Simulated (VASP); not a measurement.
## VSe2: convergence with the precision settings and k-mesh

How sensitive are energy, pressure and forces of VSe2 to the precision settings and k-mesh? The atoms are off their equilibrium sites, so that forces can be compared too. The series runs use r2SCAN. The precision settings tried: PREC = Low; PREC = Medium; PREC = Normal; PREC = Single; PREC = Accurate; LREAL = Auto; ADDGRID = .TRUE.; LASPH = .FALSE.. The k-mesh tried: 2 2 1; 3 3 2; 4 4 2; 5 5 3; 7 7 3; 9 9 5; 11 11 6; 14 14 7. The atoms of the start are displaced at random from the sites of a P-3m1 cell.

Method: r2SCAN, spin-polarised from a ferromagnetic start (one magnetic atom a cell); plane waves and PAW (V_sv, Se), in VASP 6.6.1.

The database entry behind the starting cell differs from later determinations by our own check (c about 0.5 % long), so it need not match the best structure at ambient conditions.

## Step 1: The structure

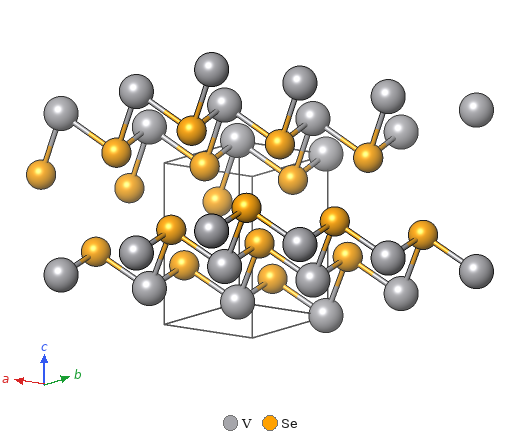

The starting structure, seen from a free direction (vanadium grey, selenium orange). 3×3×1 cells are drawn. Bonds to atoms that aren't drawn are left out. Some periodic images of atoms are drawn too.

Structure file:

```
V Se
1.0
     3.35500    0.00000    0.00000
    -1.67750    2.90552    0.00000
     0.00000    0.00000    6.13400
V Se
1 2
Cartesian
  0.0400 -0.0608 0.0350
  0.0175 1.9247 1.5215
  1.7165 0.9776 4.5469
```

## Step 2: Precision settings: PREC = Low

PREC sets the FFT grids, and LREAL, ADDGRID and LASPH trade speed for accuracy. r2SCAN adds the kinetic-energy density, costs more than a GGA and is run with LASPH.

Contents of INCAR:

```
SYSTEM = VSe2
PREC = Low
ENCUT = 400
EDIFF = 1E-06
NELM = 100
ISMEAR = -1
SIGMA = 0.05
LREAL = .FALSE.
ALGO = Normal
METAGGA = R2SCAN
LASPH = .TRUE.
NBANDS = 22
ISPIN = 2
MAGMOM = 2 0 0
LMAXMIX = 4
LORBIT = 11
LWAVE = .FALSE.
LCHARG = .FALSE.
KPAR = 4
ISIF = 2
```

Contents of POSCAR:

```
VSe2
1.0
    3.3550000000      0.0000000000      0.0000000000
   -1.6775000000      2.9055152297      0.0000000000
    0.0000000000      0.0000000000      6.1340000000
V Se
1 2
Direct
    0.0014560000     -0.0209120000      0.0057140000
    0.3364280000      0.6624350000      0.2480510000
    0.6798520000      0.3364570000      0.7412570000
```

Contents of KPOINTS:

```
Automatic mesh
0
Gamma
8 8 4
0 0 0
```

Potentials, in the order of the species: V_sv and Se (PBE family, release 64).

Launch:

```bash
> mpirun -np 4 vasp_std
```

The program printed:

```text
[banner, memory and clock lines left out]
running    4 mpi-ranks, on    1 nodes
 distrk:  each k-point on    1 cores,    4 groups
 distr:  one band on    1 cores,    1 groups

 POSCAR found type information on POSCAR V Se
 POSCAR found :  2 types and       3 ions
|                                                                             |
|               ----> ADVICE to this user running VASP <----                  |
|                                                                             |
|     You enforced a specific xc type in the INCAR file but a different       |
|     [... a line on the potential file left out ...]
|     I HOPE YOU KNOW WHAT YOU ARE DOING!                                     |
|                                                                             |

 LDA part: xc-table for (None), standard interpolation
 POSCAR, INCAR and KPOINTS ok, starting setup
 FFT: planning ... GRIDC
 FFT: planning ... GRID_SOFT
 FFT: planning ... GRID
 WAVECAR not read
 entering main loop
       N       E                     dE             d eps       ncg     rms          rms(c)
DAV:   1     0.136410762556E+03    0.13641E+03   -0.10735E+04 12216   0.904E+02
DAV:   2    -0.443111238938E+02   -0.18072E+03   -0.17399E+03 12956   0.277E+02
DAV:   3    -0.529084644426E+02   -0.85973E+01   -0.85165E+01 14044   0.602E+01
DAV:   4    -0.529807572498E+02   -0.72293E-01   -0.72267E-01 12918   0.602E+00
DAV:   5    -0.529812225536E+02   -0.46530E-03   -0.46528E-03 14184   0.532E-01    0.234E+01
DAV:   6    -0.497136043738E+02    0.32676E+01   -0.61760E+01 11982   0.522E+01    0.236E+01
DAV:   7    -0.458986730963E+02    0.38149E+01   -0.75383E+01 12562   0.483E+01    0.915E+00
DAV:   8    -0.451987590134E+02    0.69991E+00   -0.28863E+00 12282   0.928E+00    0.397E+00
DAV:   9    -0.451668373304E+02    0.31922E-01   -0.44435E-01 13636   0.393E+00    0.142E+00
DAV:  10    -0.452007603119E+02   -0.33923E-01   -0.20123E-01 12826   0.228E+00    0.136E+00
DAV:  11    -0.451971281459E+02    0.36322E-02   -0.90283E-02 12822   0.179E+00    0.454E-01
DAV:  12    -0.451988054193E+02   -0.16773E-02   -0.81358E-03 13116   0.580E-01    0.306E-01
DAV:  13    -0.451990508083E+02   -0.24539E-03   -0.46511E-03 13490   0.431E-01    0.122E-01
DAV:  14    -0.451991864542E+02   -0.13565E-03   -0.79891E-04 13018   0.168E-01    0.615E-02
DAV:  15    -0.451992518025E+02   -0.65348E-04   -0.33151E-04 13982   0.950E-02    0.456E-02
DAV:  16    -0.451992441610E+02    0.76415E-05   -0.10081E-04 13074   0.745E-02    0.150E-02
DAV:  17    -0.451992523021E+02   -0.81411E-05   -0.27147E-05 12090   0.302E-02    0.126E-02
DAV:  18    -0.451992556512E+02   -0.33491E-05   -0.15090E-05 12794   0.180E-02    0.910E-03
DAV:  19    -0.451992566897E+02   -0.10385E-05   -0.15313E-05 11306   0.176E-02    0.671E-03
DAV:  20    -0.451992563287E+02    0.36107E-06   -0.32688E-05 13498   0.255E-02    0.473E-03
DAV:  21    -0.451992574708E+02   -0.11422E-05   -0.11607E-05 10096   0.141E-02    0.333E-03
DAV:  22    -0.451992579767E+02   -0.50590E-06   -0.91785E-07  6332   0.713E-03
   1 F= -.45199258E+02 E0= -.45194333E+02  d E =-.985053E-02  mag=     1.0615
```

Elapsed: 80 s, on 4 MPI ranks of Intel Xeon Platinum 8488C (Sapphire Rapids), shared host; peak memory 0.99 GiB; 5.3 min of CPU time.

Lines that name or quote the potential files are left out of all logs, and their timing lines are given in words.

From OUTCAR (step 2):

```text
ion  position               nearest neighbor table
   1  0.001  0.979  0.006-   2 2.41   2 2.44   3 2.47   2 2.48   3 2.55   3 2.55
   2  0.336  0.662  0.248-   1 2.41   1 2.44   1 2.48
   3  0.680  0.336  0.741-   1 2.47   1 2.55   1 2.55

  LATTYP: Found a hexagonal cell.
 ALAT       =     3.3550000000
 C/A-ratio  =     1.8283159463

 Subroutine GETGRP returns: Found  1 space group operations
 (whereof  1 operations were pure point group operations)

The static configuration has the point symmetry C_1 .

 Found    132 irreducible k-points:

   k-points           NKPTS =    132   k-points in BZ     NKDIM =    132   number of bands    NBANDS=     22

   dimension x,y,z NGX =    16 NGY =   16 NGZ =   30
   dimension x,y,z NGXF=    18 NGYF=   18 NGZF=   36

   ENCUT  =  400.0 eV  29.40 Ry    5.42 a.u.   5.47  5.47 10.00*2*pi/ulx,y,z

   NELECT =      25.0000    total number of electrons

 k-points in reciprocal lattice and weights: Automatic mesh
   0.00000000  0.00000000  0.00000000       0.004
   0.12500000  0.00000000  0.00000000       0.008
   0.00000000  0.12500000  0.00000000       0.008
  -0.12500000  0.12500000  0.00000000       0.008
   0.25000000  0.00000000  0.00000000       0.008
   0.00000000  0.25000000  0.00000000       0.008
  -0.25000000  0.25000000  0.00000000       0.008
   0.37500000 -0.00000000  0.00000000       0.008
   0.00000000  0.37500000  0.00000000       0.008
[...]
-0.25000000 -0.37500000  0.50000000       0.008
   0.37500000  0.37500000  0.50000000       0.008

 average (electrostatic) potential at core
       1 -80.5258       2 -57.3309       3 -57.2941

 E-fermi :   5.3440

 spin component 1
 k-point     1 :       0.0000    0.0000    0.0000
  band No.  band energies     occupation
    ...
      9       2.6295      1.00000
     10       4.3476      1.00000
     11       4.3914      1.00000
     12       4.4467      1.00000
     13       5.0723      0.99566
     14       6.2592      0.00000
     15       6.2905      0.00000
     16       8.5212      0.00000
     17       8.5624      0.00000
     18      12.1470      0.00000
    ...

 k-point     2 :       0.1250    0.0000    0.0000
  band No.  band energies     occupation
    ...
      9       2.6359      1.00000
     10       3.7510      1.00000
     11       4.1495      1.00000
     12       4.4378      1.00000
     13       5.0213      0.99843
     14       5.7551      0.00027
     15       6.2399      0.00000
     16       7.9644      0.00000
     17       8.4560      0.00000
     18      12.8824      0.00000
    ...

 k-point     3 :       0.0000    0.1250    0.0000
  band No.  band energies     occupation
    ...
      9       2.6767      1.00000
     10       3.7312      1.00000
     11       4.1460      1.00000
     12       4.4042      1.00000
     13       5.0663      0.99614
     14       5.7434      0.00034
     15       6.2756      0.00000
     16       7.9637      0.00000
     17       8.4424      0.00000
     18      12.8915      0.00000
    ...

 k-point     4 :      -0.1250    0.1250    0.0000
  band No.  band energies     occupation
    ...
      9       2.6760      1.00000
     10       3.7456      1.00000
     11       4.1386      1.00000
     12       4.4426      1.00000
     13       5.0065      0.99883
     14       5.7525      0.00028
     15       6.2658      0.00000
     16       7.9966      0.00000
     17       8.4146      0.00000
     18      12.8889      0.00000
    ...

 k-point     5 :       0.2500    0.0000    0.0000
  band No.  band energies     occupation
    ...
      9       2.0043      1.00000
     10       2.6751      1.00000
     11       3.8099      1.00000
     12       4.0504      1.00000
     13       4.4727      1.00000
     14       5.6370      0.00284
     15       5.9409      0.00001
     16       7.9749      0.00000
     17       8.4119      0.00000
     18      13.0139      0.00000
    ...

 k-point     6 :       0.0000    0.2500    0.0000
  band No.  band energies     occupation
    ...
      9       1.9733      1.00000
     10       2.6922      1.00000
     11       3.8575      1.00000
     12       3.9584      1.00000
     13       4.5164      1.00000
     14       5.6465      0.00235
     15       5.9966      0.00000
     16       7.9815      0.00000
     17       8.4033      0.00000
     18      13.0100      0.00000
    ...

  Total        1.5663302      1.3392313      0.4495202     -0.0910098      0.0007674      0.2355222
  in kB       41.9695636     35.8844864     12.0448195     -2.4385924      0.0205627      6.3107790
  external PRESSURE =      29.9662898 kB  Pullay stress =       0.0000000 kB

  energy-cutoff  :      400.00
  volume of cell :       59.79
      direct lattice vectors                 reciprocal lattice vectors
     3.355000000  0.000000000  0.000000000     0.298062593  0.172086518  0.000000000
    -1.677500000  2.905515230  0.000000000     0.000000000  0.344173037  0.000000000
     0.000000000  0.000000000  6.134000000     0.000000000  0.000000000  0.163025758

 POSITION                                       TOTAL-FORCE (eV/Angst)
 -----------------------------------------------------------------------------------
     -1.63754      2.84476      0.03505        -0.173100      0.335683     -0.899942
      0.01748      1.92471      1.52154         0.167264     -0.163043      0.413706
      1.71650      0.97758      4.54687         0.005836     -0.172640      0.486236
 -----------------------------------------------------------------------------------
    total drift:                               -0.139100      0.137112      0.184615

  FREE ENERGIE OF THE ION-ELECTRON SYSTEM (eV)
  ---------------------------------------------------
  free  energy   TOTEN  =       -45.1992579767 eV

  energy  without entropy=      -45.1894074443  energy(sigma->0) =      -45.19433271

 total charge
# of ion       s       p       d       tot
------------------------------------------
    1        2.235   6.217   3.000  11.453
    2        1.477   2.417   0.053   3.947
    3        1.482   2.359   0.044   3.885
--------------------------------------------------
tot          5.195  10.994   3.097  19.285

 magnetization (x)
# of ion       s       p       d       tot
------------------------------------------
    1        0.020   0.010   1.257   1.288
    2       -0.001  -0.118   0.009  -0.110
    3       -0.002  -0.160   0.005  -0.157
--------------------------------------------------
tot          0.017  -0.268   1.272   1.021

[... 6 further parts left out ...]
```

The cell holds one magnetic atom, so no antiferromagnetic order fits into it. The k-mesh is coarse for a metal. The PAW data sets were made with PBE, which is usual practice but a small mismatch for other functionals.

Numbers from this step:

```
SCF cycles                                        : 22
electrons                                         : 25
bands                                             : 22
irreducible k-points                              : 132
symmetry operations                               : 1
free energy (TOTEN)                               : -45.20 eV
energy at zero smearing                           : -45.19 eV
Fermi energy                                      : 5.344 eV
pressure                                          : 2.997 GPa
moment of the cell, from the last line of the log : 1.062 μB
metallic                                          : yes
```

Spin moment in the PAW sphere by atom:

```tsv
atom	spin moment in the PAW sphere (μB)
V1	1.29
Se2	-0.11
Se3	-0.16
```

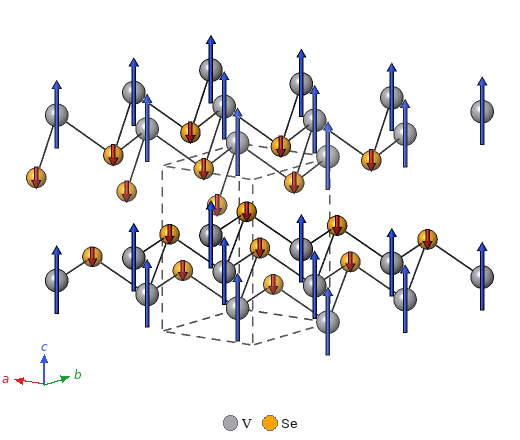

Spin moment in the PAW sphere as arrows, the longest 1.29 μB. Up and down stand for the sign. Arrows give size and sign along the axis of quantisation, drawn up and down the page. Each arrow also spans its atom, so small moments look longer than they are. The two directions have two colours. Bonds to atoms that aren't drawn are left out. 3×3×1 cells are drawn. Some periodic images of atoms are drawn too.

The series starts at -15.0648 eV an atom and 3.00 GPa, after 22 cycles in 80 s.

## Step 3: Precision settings: PREC = Medium

INCAR, as its differences from that of step 2:

```diff
@@ -1,3 +1,3 @@
 SYSTEM = VSe2
-PREC = Low
+PREC = Medium
 ENCUT = 400
```

POSCAR is that of step 2.

KPOINTS is that of step 2.

Launch:

```bash
> mpirun -np 4 vasp_std
```

The program printed:

```text
[banner, memory and clock lines left out]
running    4 mpi-ranks, on    1 nodes
[...]
[... a notice as in an earlier step ...]

 LDA part: xc-table for (None), standard interpolation
 POSCAR, INCAR and KPOINTS ok, starting setup
[...]
entering main loop
       N       E                     dE             d eps       ncg     rms          rms(c)
DAV:   1     0.136407100102E+03    0.13641E+03   -0.10734E+04 12216   0.904E+02
DAV:   2    -0.443130675628E+02   -0.18072E+03   -0.17399E+03 12956   0.277E+02
DAV:   3    -0.529104115244E+02   -0.85973E+01   -0.85165E+01 14056   0.602E+01
DAV:   4    -0.529826941524E+02   -0.72283E-01   -0.72257E-01 12918   0.602E+00
[...]
DAV:  21    -0.451946260395E+02   -0.26701E-05   -0.19920E-05 12456   0.184E-02    0.452E-03
DAV:  22    -0.451946272621E+02   -0.12226E-05   -0.13825E-06  7562   0.881E-03    0.250E-03
DAV:  23    -0.451946274477E+02   -0.18553E-06   -0.15177E-06  6132   0.637E-03
   1 F= -.45194627E+02 E0= -.45189715E+02  d E =-.982565E-02  mag=     1.0613
```

The job ended after 91 s (4 MPI ranks; peak memory 1.1 GiB; 6 min of CPU time).

Parts of OUTCAR (step 3):

```text
  Total        1.5206664      1.2932820      0.4289459     -0.0281754      0.0018739      0.2170289
  in kB       40.7460087     34.6532809     11.4935368     -0.7549564      0.0502113      5.8152537
  external PRESSURE =      28.9642755 kB  Pullay stress =       0.0000000 kB

 POSITION                                       TOTAL-FORCE (eV/Angst)
 -----------------------------------------------------------------------------------
     -1.63754      2.84476      0.03505        -0.069795      0.222535     -1.018112
      0.01748      1.92471      1.52154         0.113817     -0.105288      0.468507
      1.71650      0.97758      4.54687        -0.044022     -0.117247      0.549606
 -----------------------------------------------------------------------------------
    total drift:                                0.016811     -0.037283      0.015119

  FREE ENERGIE OF THE ION-ELECTRON SYSTEM (eV)
  ---------------------------------------------------
  free  energy   TOTEN  =       -45.1946274477 eV

  energy  without entropy=      -45.1848017968  energy(sigma->0) =      -45.18971462

 magnetization (x)
# of ion       s       p       d       tot
------------------------------------------
    1        0.021   0.010   1.258   1.289
    2       -0.001  -0.118   0.009  -0.111
    3       -0.002  -0.161   0.005  -0.157
--------------------------------------------------
tot          0.017  -0.269   1.273   1.021

[... 2 parts as in an earlier step ...]

[... 1 further part left out ...]
[key lines of the parts left out:]
E-fermi :   5.3455
```

Against the first of the series the energy moves by +1.54 meV an atom and the pressure by -0.10 GPa, after 23 cycles in 91 s.

## Step 4: Precision settings: PREC = Normal

INCAR, as its differences from that of step 3:

```diff
@@ -1,3 +1,3 @@
 SYSTEM = VSe2
-PREC = Medium
+PREC = Normal
 ENCUT = 400
```

POSCAR is that of step 3.

KPOINTS is that of step 3.

Launch:

```bash
> mpirun -np 4 vasp_std
```

The program printed:

```text
[... set-up lines as in an earlier step ...]
 entering main loop
       N       E                     dE             d eps       ncg     rms          rms(c)
DAV:   1     0.136407116454E+03    0.13641E+03   -0.10734E+04 12216   0.904E+02
DAV:   2    -0.443130338415E+02   -0.18072E+03   -0.17399E+03 12956   0.277E+02
DAV:   3    -0.529103688118E+02   -0.85973E+01   -0.85165E+01 14056   0.602E+01
DAV:   4    -0.529826513403E+02   -0.72283E-01   -0.72257E-01 12918   0.602E+00
[...]
DAV:  21    -0.451957293898E+02   -0.44692E-05   -0.21274E-05 12630   0.206E-02    0.490E-03
DAV:  22    -0.451957310805E+02   -0.16907E-05   -0.20989E-06  8038   0.106E-02    0.267E-03
DAV:  23    -0.451957312078E+02   -0.12731E-06   -0.32231E-06  6240   0.833E-03
   1 F= -.45195731E+02 E0= -.45190842E+02  d E =-.977884E-02  mag=     1.0613
```

The job ended after 99 s (4 MPI ranks; peak memory 1 GiB).

Parts of OUTCAR (step 4):

```text
  Total        1.5279193      1.2796708      0.4395788     -0.0018660      0.0050862      0.2139749
  in kB       40.9403508     34.2885715     11.7784421     -0.0499978      0.1362838      5.7334227
  external PRESSURE =      29.0024548 kB  Pullay stress =       0.0000000 kB

 POSITION                                       TOTAL-FORCE (eV/Angst)
 -----------------------------------------------------------------------------------
     -1.63754      2.84476      0.03505        -0.074138      0.232817     -1.052781
      0.01748      1.92471      1.52154         0.114783     -0.109583      0.485056
      1.71650      0.97758      4.54687        -0.040646     -0.123234      0.567725
 -----------------------------------------------------------------------------------
    total drift:                                0.006528     -0.024190     -0.037905

  FREE ENERGIE OF THE ION-ELECTRON SYSTEM (eV)
  ---------------------------------------------------
  free  energy   TOTEN  =       -45.1957312078 eV

  energy  without entropy=      -45.1859523637  energy(sigma->0) =      -45.19084179

[... 3 parts as in an earlier step ...]

[... 1 further part left out ...]
[key lines of the parts left out:]
E-fermi :   5.3454
```

Against the first of the series the energy moves by +1.16 meV an atom and the pressure by -0.10 GPa, after 23 cycles in 99 s.

(Continued in part 2 of 4.)

[Lines on the potential files, build, host, timing and source positions are cut from VASP's logs without a mark.]

[Logs are printed without paths, hosts, clocks, repeated set-up lines and the standing remarks that a program may print on its own settings, such as how far it seeks lower states.]

[Hosts, paths, dates, database ids (printed as entryN), source tags and the programs' standing remarks are cut or masked in the printed files.]

[A measured line is paired with the nearest computed mode of its activity, which favours agreement.]

[In band tables of VASP the shares of atoms and orbitals are scaled to a sum of 1 inside the atoms' spheres.]
